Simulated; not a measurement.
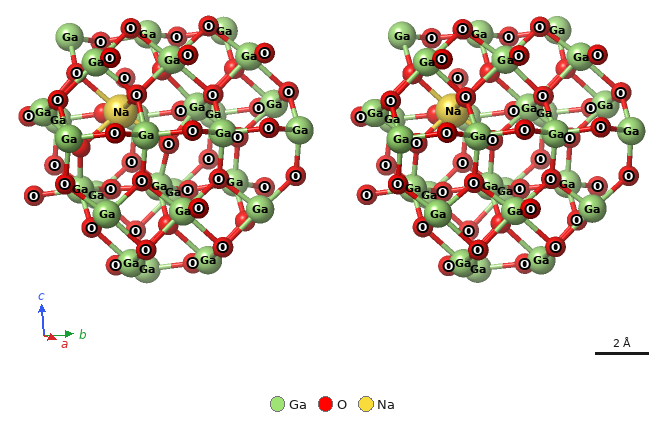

Two geometries of a defect cell of composition Ga47O72Na (cell charge +1), drawn at one scale. One is the start of a relaxation, the other its converged end. A ball-and-stick model of the atoms within 5.8 Å of the atom that moves most (axes of the cell of the calculation (origin shifted)), seen slightly off an axis.

Computed with DFT, PBEsol, PAW, plane waves. (plane-wave cutoff 420 eV; k-point mesh 1 × 1 × 1; mesh shifted by (0.25, 0.25, 0.25); collinear spin; atoms relaxed in a fixed cell; force threshold 0.03 eV/Å; at most 80 steps)

**Which one is relaxed?**

The left one is the relaxed one. The largest moves, 0.34 Å, are those of O atoms. By element the largest moves are O 0.34 Å, Ga 0.08 Å, Na 0.04 Å. The cell stays as it was. Among the contacts that change: Na–O 1.911 → 2.206 Å, Na–O 1.934 → 2.208 Å, Na–O 2.064 → 2.273 Å, Na–O 2.002 → 2.198 Å. Among the angles between lasting bonds that change: O–Ga–O 80.4° → 92.8°, Ga–O–Na 122.6° → 110.7°, Ga–O–Na 122.4° → 110.7°. After 5 geometry steps the energy has fallen by 2.712 eV per cell of the calculation. The largest force component goes from 2.7 to 0.019 eV/Å.

Limits of the set-up: the cell is charged, on a uniform background, and energies carry no finite-size correction.

The PBEsol relaxation behind this (120 atoms in its input) took 14 s of wall time on one NVIDIA GB200 GPU, with 8 threads of Arm Neoverse V2. Launch command: `dft run in.yaml --threads 8 --pin off --max-ram 118750MiB --runs-dir r --events-out ev --progress --plain --backend cuda --devices 0, --max-vram 170GiB`. The host was shared, so the time is rough. The program was a development build.
